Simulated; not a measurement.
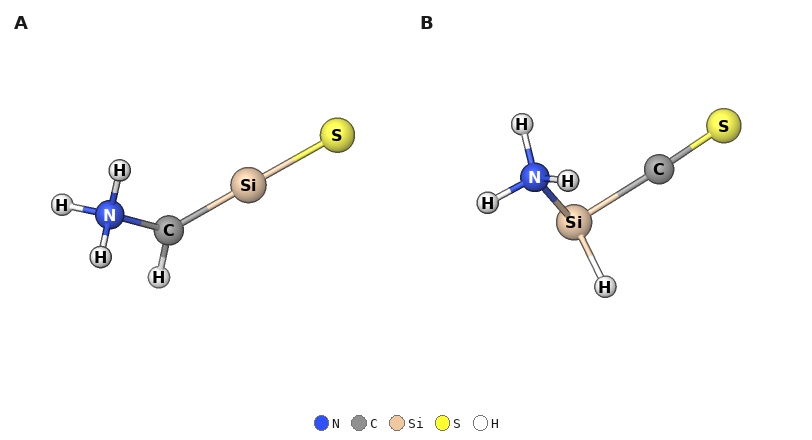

2 stationary structures of one formula. The species has charge +1 and is a spin singlet. Geometries: PBE0-D4/def2-TZVP. Electronic energies: RHF-CCSD(T) (frozen core)/def2-TZVPP, without zero-point energy. No frequency run is at hand to confirm each as a minimum. Each is one conformer, not always the lowest.

**Which structure is the most stable?**

B is lowest (C1); A lies 10.4 kcal/mol above it (Cs).

Cost: of two timed runs behind this (CCSD(T)/def2-TZVPP; inputs of 8 atoms), the shorter took 38 s of wall time and the longer 42 s, on 2 threads of Intel Xeon at 2.6 GHz. The hosts were shared, and the program was a development build.
